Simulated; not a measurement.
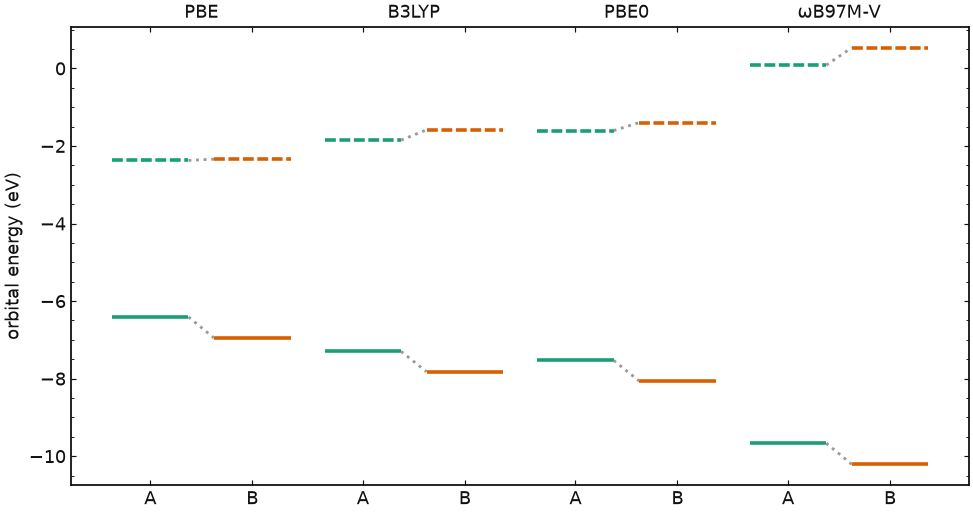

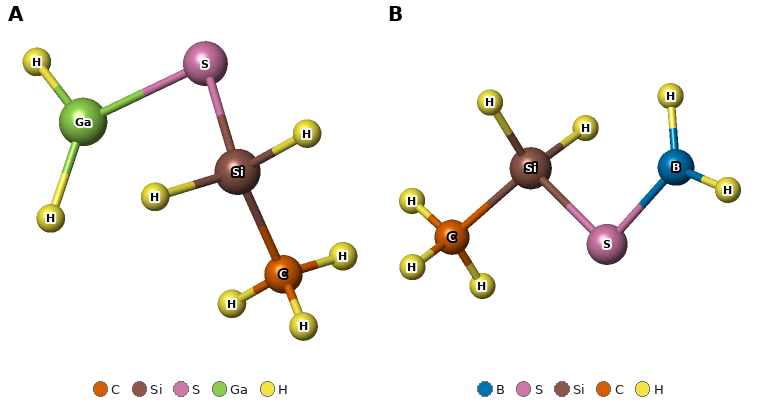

One change: A, CH₇GaSSi (SMILES C[SiH2][S][GaH2]), becomes B, CH₇BSSi (SMILES BS[SiH2]C). GaH₂ on S is replaced by BH₂. HOMO (solid) and LUMO (dashed) computed in def2-TZVPP at PBE0-D4/def2-TZVP geometries, both minima by their frequencies, gas phase. Empty levels above zero depend strongly on the basis.

**What does the change do to HOMO and LUMO?**

PBE: the HOMO falls by 0.54 eV, the LUMO rises by 0.03 eV, and the separation goes from 4.04 to 4.61 eV. B3LYP: the HOMO falls by 0.53 eV, the LUMO rises by 0.27 eV, and the separation goes from 5.45 to 6.24 eV. PBE0: the HOMO falls by 0.53 eV, the LUMO rises by 0.21 eV, and the separation goes from 5.93 to 6.67 eV. ωB97M-V: the HOMO falls by 0.55 eV, the LUMO rises by 0.45 eV, and the separation goes from 9.75 to 10.74 eV.

**Do the functionals agree on the effect?**

They agree on the direction for both levels; the HOMO shift lies between −0.55 and −0.53 eV and the LUMO shift between 0.03 and 0.45 eV, while the separations themselves differ by up to 6.1 eV between functionals.

Known limits of this run: one conformer of each flexible molecule.
